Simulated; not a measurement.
Cl₃FH₂Si

Input

```
crystal:
  periodic: [false, false, false]
  atoms:
    - {symbol: Si, position_ang: [-0.351710, 0.160166, -0.345424]}
    - {symbol: Cl, position_ang: [1.753548, -0.809988, 0.290113]}
    - {symbol: Cl, position_ang: [-0.054267, -0.544698, -2.256150]}
    - {symbol: Cl, position_ang: [0.191871, 2.108473, -0.211486]}
    - {symbol: H, position_ang: [-1.814767, 0.034417, -0.297986]}
    - {symbol: H, position_ang: [0.681787, -0.646652, 1.377719]}
    - {symbol: F, position_ang: [-0.406463, -0.301718, 1.443114]}
basis:
  gaussian: {orbitals: def2-TZVPP}
hamiltonian: {xc: pbe0, dispersion: d4}
output: {orbitals: {seedname: orbitals}}
```

Launched as:

```sh
dft run in.yaml --threads 4 --pin off --events-out ev --progress --plain --max-ram 9574MiB
```

A transition-state structure; geometry: PBE0-D4/def2-TZVP.

These are results of RKS PBE0-D4/def2-TZVPP, not measurements.

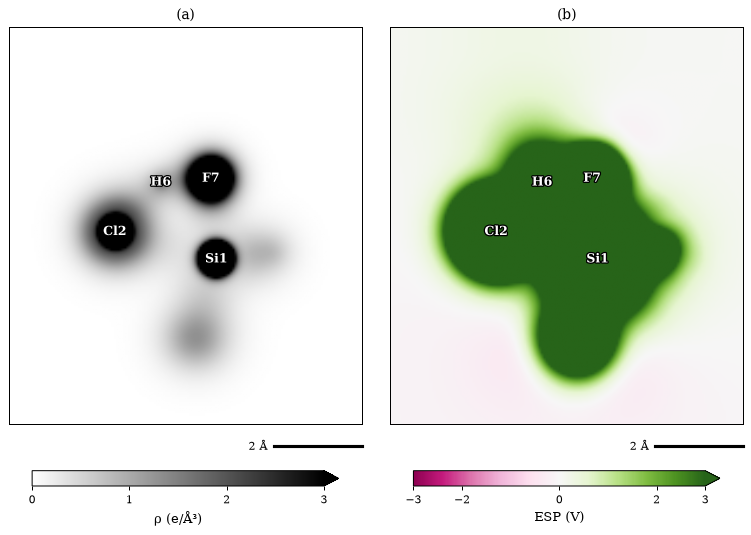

Figure 1. (a) total electron density; (b) molecular electrostatic potential on the plane of atoms Cl2, H6 and F7.

Describe what can be read from this map.

Answer.
- The section cuts through Si, Cl, H and F sites.
- F7···H6 (1.14 Å): the density falls to about 1.2 e/Å³ on the way.
- Si–F (1.85 Å): the density is about 0.65 e/Å³ at the midpoint.
- Cl–H (1.54 Å): ρ at the midpoint is about 1.4 e/Å³.
- In this plane, outside the dense part of the molecule, the potential is most negative (−0.3 V) near Cl3, which lies off the plane.

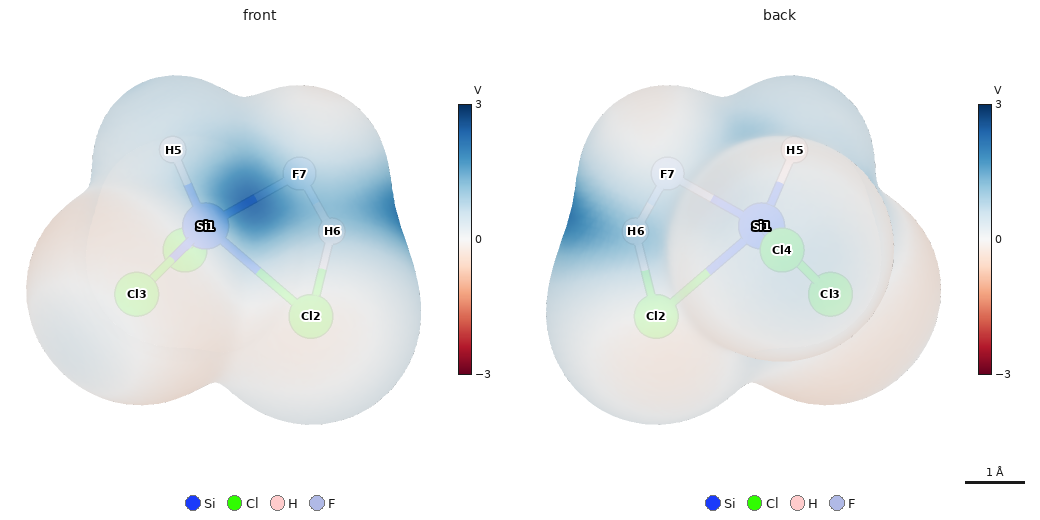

Figure 2. The electrostatic potential painted on the density surface at 0.002 e/bohr³, seen from the front and from behind; red is negative and blue positive.

Which sites attract a positive test charge, and which a negative one?

Answer. A positive charge is drawn to the negative regions and a negative charge to the positive ones. The most negative region (about −0.3 V) lies over Cl3, the most positive (about +2.1 V) over Si1. Cl3 shows a σ-hole: about +0.3 V at the tip opposite its bond, against about −0.2 V on its flanks. Cl4 shows a σ-hole: about +0.5 V at the tip opposite its bond, against about −0.1 V on its flanks.

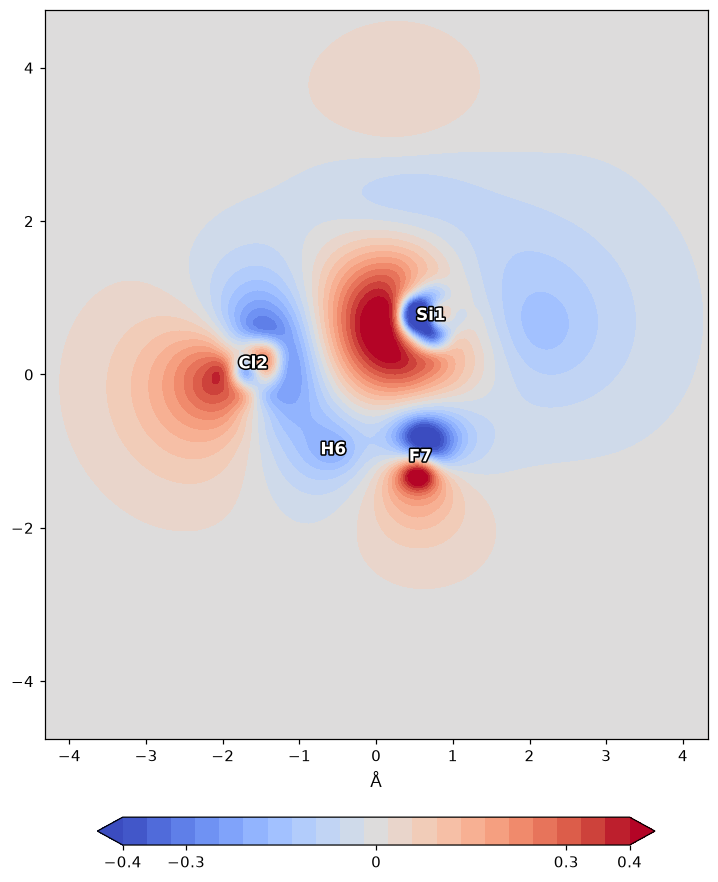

Figure 3. The LUMO on the plane of atoms Si1, F7 and H6 (values in Å⁻³ᐟ²; the overall sign is arbitrary).

Describe this orbital and give its energy.

Answer. Its weight (Hirshfeld) is mainly on Si1 (about 40 %), Cl2 (about 20 %), Cl3 (about 15 %), F7 (about 5 %) and Cl4 (about 5 %). Its energy is −1.60 eV.

Time and hardware: the PBE0-D4/def2-TZVPP run behind this (7 atoms in its input) needed 3.4 s on 4 threads of Intel Xeon Platinum 8259CL. The host was shared, so the time is rough. The program was a development build.
